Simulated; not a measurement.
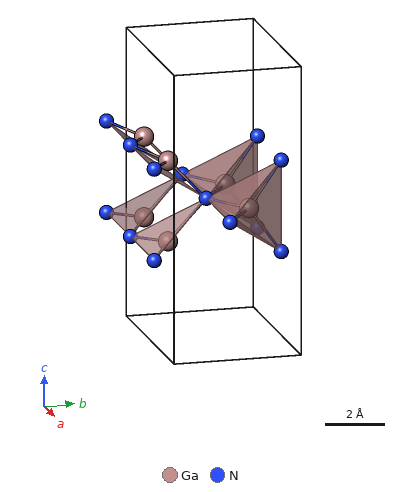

Fig. 1: The structure (polyhedral view of the 2 × 1 repeat of the cell, with the vacuum cut short, seen slightly off an axis; polyhedra are completed across the faces of the cell).

Single-point calculation, with input and output: GaN

System: GaN (slab, 6 atoms in the cell).
Method: DFT, r2SCAN, all-electron LAPW, scalar-relativistic.

It belongs to a series of runs on one base structure; here: no images along the normal, LAPW.

The input:
```yaml
crystal:
  lattice:
    - [3.1804901246, 0.0, 0.0]
    - [0.0, 4.4978922693, 0.0]
    - [0.0, 0.0, 19.1805]
  atoms:
    - { symbol: Ga, position: [0.25, 0.0926862072, 0.4253861889] }
    - { symbol: "N", position: [0.75, 0.8910663671, 0.41529873] }
    - { symbol: Ga, position: [0.75, 0.637977245, 0.4999998985] }
    - { symbol: "N", position: [0.25, 0.3945189593, 0.4999999545] }
    - { symbol: Ga, position: [0.25, 0.0926855335, 0.5746138628] }
    - { symbol: "N", position: [0.75, 0.8910656878, 0.5847013653] }
  periodic: [true, true, false]
kpoints:
  mp_grid: { grid: [8, 6, 1] }
scf:
  occupations: { method: fermi_dirac, width: 0.02 }
hamiltonian:
  xc: r2scan
  pseudopotentials: { kind: all_electron, lapw: { basis_error: 0.001 } }
output:
  forces: true
  stress: true
  eigenvalues: true
```

Hardware: 2 threads of Intel Xeon (Granite Rapids), 64 GiB of memory available, shared host.

Launch command:
```bash
dft run input.yaml --threads 2 --pin off --max-ram 4096MiB --backend cpu --events-out ev --progress --plain --runs-dir out
```

Log:
```
Warning: crystal.periodic: the lattice vector that does not repeat stood 0.000° off the slab's normal, 19.180 Å along it as the deck builds it. The run solves the slab on a vector along the normal, 30.298 Å long, with every atom where it was (on the deck's vector they left 15.93 Å outside them, and the widest stretch free of ions among them is 1.43 Å). A fractional position that the run reports is one of the run's cell, which starts as this one, and not of the deck's: it goes into a deck with that cell's vectors. The slab on that cell runs as it stands in a deck that lists each atom with its symbol and moment, types crystal.periodic and leaves out crystal.checkpoint, crystal.saddle_side, crystal.structure_sha256, crystal.space_group, crystal.setting, crystal.reduce_to_primitive, crystal.supercell, crystal.defects and each atom's wyckoff. Where those keys changed the vectors of the plane, lay the indices of each lattice_plane and lattice_line anew on these rows. Along the normal they count this vector already. An outside_sphere can name other atoms there (type this run's as sites). In the order of the run's atom list the slab is: crystal.lattice: [[3.1804901246, 0.0, 0.0], [0.0, 4.4978922693, 0.0], [0.0, 0.0, 30.298454492743303]]; position: [0.24999999999999997, 0.09268620719999998, 0.2692916167770411]; position: [0.7499999999999999, 0.8910663671, 0.26290572981776433]; position: [0.7499999999999999, 0.637977245, 0.31652598172874397]; position: [0.24999999999999997, 0.39451895929999997, 0.3165260171796611]; position: [0.24999999999999997, 0.09268553349999999, 0.3637605079188147]; position: [0.7499999999999999, 0.8910656877999998, 0.37014642247916274];
Warning: the atoms were moved onto the symmetric positions of the space group found under crystal.symmetry.tolerance 1.0e-5 (fractional; no operation is sought that the atoms, as they stand in a round, miss by more than twice it, and no atom is moved by as much as it), and the run uses the moved positions. Before a round's move an operation carried an atom to 3.89e-6 Å from where it should land, the largest such distance. Atom 2 (counting from 0) moved farthest, by 1.95e-6 Å; the longest move in fractions of the cell, of whichever atom, is 0.03 of the tolerance, in 1 round. To run the atoms as typed, lower crystal.symmetry.tolerance until the operations that they miss are no longer found, or set crystal.symmetry.detect: false (a key that needs symmetry detection or time reversal refuses this as the deck is read). The cell that the run holds for the slab and the positions used, fractions of it, in the order of the run's atom list, to be typed as slab_cell_height_set says: crystal.lattice: [[3.1804901246, 0.0, 0.0], [0.0, 4.4978922693, 0.0], [0.0, 0.0, 30.298454492743303]]; position: [0.24999999999999997, 0.09268587034999998, 0.26929160041264455]; position: [0.7499999999999999, 0.89106602745, 0.2629056996528321]; position: [0.7499999999999999, 0.637977245, 0.31652604598353135]; position: [0.24999999999999997, 0.39451895929999997, 0.31652604598353135]; position: [0.24999999999999997, 0.09268587034999998, 0.36376049155441814]; position: [0.7499999999999999, 0.89106602745, 0.3701463923142305];
crystal.periodic: the lattice vector that does not repeat stood 0.000° off the slab's normal, 19.180 Å along it as the deck builds it. The run solves the slab on a vector along the normal, 30.298 Å long, with every atom where it was (on the deck's vector they left 15.93 Å outside them, and the widest stretch free of ions among them is 1.43 Å). A fractional position that the run reports is one of the run's cell, which starts as this one, and not of the deck's: it goes into a deck with that cell's vectors. The slab on that cell runs as it stands in a deck that lists each atom with its symbol and moment, types crystal.periodic and leaves out crystal.checkpoint, crystal.saddle_side, crystal.structure_sha256, crystal.space_group, crystal.setting, crystal.reduce_to_primitive, crystal.supercell, crystal.defects and each atom's wyckoff. Where those keys changed the vectors of the plane, lay the indices of each lattice_plane and lattice_line anew on these rows. Along the normal they count this vector already. An outside_sphere can name other atoms there (type this run's as sites). In the order of the run's atom list the slab is: crystal.lattice: [[3.1804901246, 0.0, 0.0], [0.0, 4.4978922693, 0.0], [0.0, 0.0, 30.298454492743303]]; position: [0.24999999999999997, 0.09268620719999998, 0.2692916167770411]; position: [0.7499999999999999, 0.8910663671, 0.26290572981776433]; position: [0.7499999999999999, 0.637977245, 0.31652598172874397]; position: [0.24999999999999997, 0.39451895929999997, 0.3165260171796611]; position: [0.24999999999999997, 0.09268553349999999, 0.3637605079188147]; position: [0.7499999999999999, 0.8910656877999998, 0.37014642247916274];
LAPW: plane waves up to 11.192 Å⁻¹, error target 1.0e-3 eV per atom; small_component_spin mean_spin; N in spheres of 0.802 Å, 7 of its electrons in bands, Dirac shells []; Ga in spheres of 1.039 Å, 21 of its electrons in bands, Dirac shells [] (how accurate: hamiltonian.pseudopotentials.lapw.basis_error, Limitations)
Engine: dft, x86_64-unknown-linux-gnu
Pseudopotentials: kind: all_electron
Pseudopotential: Ga, LAPW, valence charge 21, lapw/all_electron/scalar/gaussian/Ga, Koelling and Harmon's equation, gaussian nucleus
Pseudopotential: N, LAPW, valence charge 7, lapw/all_electron/scalar/gaussian/N, Koelling and Harmon's equation, gaussian nucleus
Functional definition: r2SCAN
  parameter k0 = 0.174
  parameter k1 = 0.065
  parameter a1 = 4.9479
  exchange = r2scan_x(k0 = k0, k1 = k1, a1 = a1)
  correlation = r2scan_c
Error: memory limit exceeded: the `scf loop` phase needs 6.26 GiB against the run's memory maximum of 4.00 GiB; largest carriers: full-potential basis 4.88 GiB, full-potential band sums 0.39 GiB, unmodelled-tail allowance 0.30 GiB, density mixer 0.25 GiB, wavefunctions 0.16 GiB; a smaller basis.ecutwfc or, where none is typed, a larger hamiltonian.pseudopotentials.lapw.basis_error lowers the `full-potential` rows, and so do fewer k-points and bands; a spill directory would not be enough: with 20 of 20 wavefunction blocks spilled the largest phase would still need 6.11 GiB
with nothing else changed it takes a maximum of at least 6.26 GiB, with nothing to spare, and 6.89 GiB leaves up to a tenth: --max-ram 6.89GiB where that set the maximum, else more of the term that did, and with no share typed, where 6.89 GiB is over 0.88 of the host's memory or its container's limit, a share of 0.88 or more that holds the maximum too (--max-ram-frac F), where one does; The budget is ten elevenths of this run's memory maximum, which was set by `override`, `--max-ram`. Only more of that lifts it, as far as the next of its terms, where there is one: `probe`, the memory found free on the host or within its container's limit (plus what this process already holds); `hard-limit-fraction`, `--max-ram-frac`'s share of the host's memory or its container's limit, at most the whole. Or run on fewer --threads (every phase holds memory for each worker), or reduce the deck (k-points, bands, cutoff, basis.xc_grid; a resume cannot: its deck is fixed); --dry-run prints the memory plan (there is none under scf.eigensolver.kind: dense, nor of a phonons: deck that is refused for the q-mesh of its integrals; under relax.cell it leaves out what runs after the relaxation; the manual's page Python interface lists what else it leaves out, under The engine at run.memory_plan())
```

Outcome:

| quantity | value |
| --- | --- |
| outcome | refused by the program |

The program refused the input: “memory limit exceeded: the `scf loop` phase needs 6.26 GiB against the run's memory maximum of 4.00 GiB; largest carriers: full-potential basis 4.88 GiB, full-potential band sums 0.39 GiB, unmodelled-tail allowance 0.30 GiB, density mixer 0.25 GiB, wavefunctions 0.16 GiB …”

The run behind this (6 atoms in its input) lasted 0.61 s of wall time on 2 threads of Intel Xeon 6975P-C (Granite Rapids). The machine was shared, so the time is rough. The program was a development build.
